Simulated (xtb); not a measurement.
**GFN2-xTB run of C3H8BP (SMILES [P@@H3+][B@H-]1C=CC1)**

What is the energy change on altering one bond length of C3H8BP at GFN2-xTB? 

Program for the calculation: xtb 6.7.1.

14 further runs of the same task are left out: 14 set aside as unsound or not needed.

## (1) The system as given

C3H8BP has 13 atoms, charge 0, and is taken as a singlet. SMILES: `[P@@H3+][B@H-]1C=CC1`. The coordinates come from a GFN2-xTB relaxation.

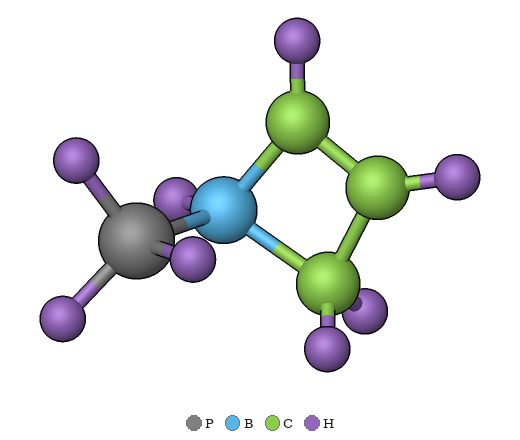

Viewed from a chosen angle; phosphorus grey, boron blue, carbon green, hydrogen purple.

## (2) Energy and forces at GFN2-xTB

File .CHRG:

```
0
```

File .UHF:

```
0
```

File coord:

```
$coord angs
    -0.5994100     1.5608900     0.3441000  P
    -0.6035200    -0.0673400    -0.6705400  B
     0.9771000    -0.2389400    -0.9521000  C
     1.0709200    -1.2321400    -0.0681800  C
    -0.3483900    -1.2963900     0.4090400  C
    -0.1170600     2.6938000    -0.2904200  H
    -1.6333800     2.1958700     1.0339900  H
     0.3139500     1.5321900     1.3767500  H
    -1.4366600    -0.0833600    -1.5064700  H
     1.7607800     0.1519300    -1.5878700  H
     1.9028600    -1.8614200     0.2245800  H
    -0.8278900    -2.2536100     0.2040600  H
    -0.4592900    -1.1014700     1.4830500  H
$end
```

Command:

```
$ xtb --gfn 2 --grad -- coord > coord.out 2> xtb.err
```

Standard output:

```text
* xtb version 6.7.1
[...]
          :  # basis functions                  34          :
[...]
          :  # electrons                        28          :
[...]
          :  Hamiltonian                  GFN2-xTB          :
[...]
          :  net charge                          0          :
          :  unpaired electrons                  0          :
[...]
   *** convergence criteria satisfied after 12 iterations ***
[...]
         ::                     SUMMARY                     ::
         :::::::::::::::::::::::::::::::::::::::::::::::::::::
         :: total energy             -14.164605954722 Eh    ::
         :: gradient norm              0.000910084857 Eh/a0 ::
         :: HOMO-LUMO gap              4.254548550644 eV    ::
         ::.................................................::
         :: SCC energy               -14.361144478942 Eh    ::
         :: -> isotropic ES            0.035382158776 Eh    ::
         :: -> anisotropic ES          0.005726472842 Eh    ::
         :: -> anisotropic XC          0.008701240268 Eh    ::
         :: -> dispersion             -0.008683913380 Eh    ::
         :: repulsion energy           0.196538524220 Eh    ::
         :: add. restraining           0.000000000000 Eh    ::
         :: total charge               0.000000000000 e     ::
         :::::::::::::::::::::::::::::::::::::::::::::::::::::
[...]
        14        2.0000           -0.3640441              -9.9061 (HOMO)
        15                         -0.2076923              -5.6516 (LUMO)
[...]
     #   Z          covCN         q      C6AA      α(0)
     1  15          4.050     0.028   158.979    22.650
     2   5          3.937     0.183    19.632     7.140
     3   6          3.101    -0.123    30.999     9.124
     4   6          3.156    -0.035    28.559     8.738
     5   6          3.922    -0.138    23.082     6.828
     6   1          0.977     0.055     2.250     2.344
     7   1          0.977     0.053     2.274     2.357
     8   1          0.977     0.058     2.214     2.325
     9   1          0.935    -0.093     5.307     3.602
    10   1          0.925    -0.007     3.184     2.790
    11   1          0.925    -0.004     3.127     2.765
    12   1          0.925     0.019     2.754     2.595
    13   1          0.924     0.004     2.992     2.705
[...]
molecular dipole:
                 x           y           z       tot (Debye)
 q only:       -0.409       1.144       0.433
   full:       -0.082       1.154       0.720       3.462
molecular quadrupole (traceless):
[...]
          | TOTAL ENERGY              -14.164605954722 Eh   |
          | GRADIENT NORM               0.000910084857 Eh/α |
          | HOMO-LUMO GAP               4.254548550644 eV   |
           -------------------------------------------------
[...]
```

Standard error:

```text
normal termination of xtb
```

Run time: 0.039 s. Hardware: 1 thread of Arm Neoverse N1, shared host.

## (3) The distorted shape at the same level

File struc.tmol:

```
$coord
     -1.131554775343      3.411229665238      0.937888083187  p
     -1.140487510734     -0.127254157232     -1.267136955607  b
      1.846451396372     -0.451531160218     -1.799208243256  c
      2.023745501384     -2.328407147196     -0.128841527177  c
     -0.658361684558     -2.449822050704      0.772973574017  c
     -0.220045379130      5.552119289087     -0.261180937411  h
     -3.085474896422      4.611167959852      2.241591239305  h
      0.594445477845      3.356994525461      2.889313765782  h
     -2.714893934205     -0.157527569749     -2.846815714965  h
      3.327391965719      0.287106090114     -3.000639421510  h
      3.595884253505     -3.517574002901      0.424394693068  h
     -1.564485361316     -4.258705691718      0.385617512991  h
     -0.867932311779     -2.081476634492      2.802558329126  h
$end
```

Command:

```
$ xtb struc.tmol --gfn2 --grad > struc.out 2> xtb.err
```

Standard output:

```text
* xtb version 6.7.1
[...]
          :  # basis functions                  34          :
[...]
          :  # electrons                        28          :
[...]
          :  Hamiltonian                  GFN2-xTB          :
[...]
          :  net charge                          0          :
          :  unpaired electrons                  0          :
[...]
   *** convergence criteria satisfied after 12 iterations ***
[...]
         ::                     SUMMARY                     ::
         :::::::::::::::::::::::::::::::::::::::::::::::::::::
         :: total energy             -14.156209878036 Eh    ::
         :: gradient norm              0.031725994470 Eh/a0 ::
         :: HOMO-LUMO gap              4.018721896474 eV    ::
         ::.................................................::
         :: SCC energy               -14.346691810814 Eh    ::
         :: -> isotropic ES            0.031727441521 Eh    ::
         :: -> anisotropic ES          0.006482863664 Eh    ::
         :: -> anisotropic XC          0.009128822694 Eh    ::
         :: -> dispersion             -0.008405410924 Eh    ::
         :: repulsion energy           0.190481932778 Eh    ::
         :: add. restraining           0.000000000000 Eh    ::
         :: total charge               0.000000000000 e     ::
         :::::::::::::::::::::::::::::::::::::::::::::::::::::
[...]
        14        2.0000           -0.3619943              -9.8504 (HOMO)
        15                         -0.2143089              -5.8316 (LUMO)
[...]
     #   Z          covCN         q      C6AA      α(0)
     1  15          3.802     0.024   159.155    22.662
     2   5          3.838     0.200    19.357     7.091
     3   6          2.990    -0.129    31.283     9.175
     4   6          3.155    -0.032    28.493     8.728
     5   6          3.886    -0.140    23.126     6.837
     6   1          0.977     0.056     2.239     2.338
     7   1          0.977     0.057     2.232     2.335
     8   1          0.977     0.058     2.218     2.327
     9   1          0.935    -0.097     5.454     3.651
    10   1          0.925    -0.008     3.208     2.801
    11   1          0.925    -0.005     3.142     2.772
    12   1          0.925     0.014     2.829     2.630
    13   1          0.924     0.002     3.021     2.718
[...]
molecular dipole:
                 x           y           z       tot (Debye)
 q only:       -0.426       1.265       0.487
   full:       -0.107       1.282       0.775       3.817
molecular quadrupole (traceless):
[...]
          | TOTAL ENERGY              -14.156209878036 Eh   |
          | GRADIENT NORM               0.031725994470 Eh/α |
          | HOMO-LUMO GAP               4.018721896474 eV   |
           -------------------------------------------------
[...]
```

Standard error:

```text
normal termination of xtb
```

It took 0.036 s on 1 thread of Arm Neoverse N1, shared host.

## (4) Outcome

At GFN2-xTB:

| quantity | value |
| --- | --- |
| first shape: total energy | -14.16461 Eh |
| first shape: dipole moment | 3.46 D |
| first shape: HOMO energy | -9.91 eV |
| first shape: LUMO energy | -5.65 eV |
| first shape: HOMO–LUMO gap | 4.25 eV |
| first shape: dispersion energy | -22.80 kJ/mol |
| first shape: largest force on an atom | 0.024 eV/Å |
| first shape: mean polarisability (D4 model) | 76.0 bohr³ |
| distorted shape: total energy | -14.15621 Eh |
| distorted shape: dipole moment | 3.82 D |
| distorted shape: HOMO energy | -9.85 eV |
| distorted shape: LUMO energy | -5.83 eV |
| distorted shape: HOMO–LUMO gap | 4.02 eV |
| distorted shape: dispersion energy | -22.07 kJ/mol |
| distorted shape: largest force on an atom | 1.277 eV/Å |
| distorted shape: mean polarisability (D4 model) | 76.1 bohr³ |
| energy change with the P1–B2 bond stretched from 1.919 to 2.206 Å | 0.228 eV |

What this shows: With the P1–B2 bond stretched from 1.919 to 2.206 Å the energy rises by 0.23 eV (5.3 kcal/mol). Mulliken charges (first shape) run from -0.14 on C5 to +0.18 on B2. Mulliken charges (distorted shape) run from -0.14 on C5 to +0.20 on B2.
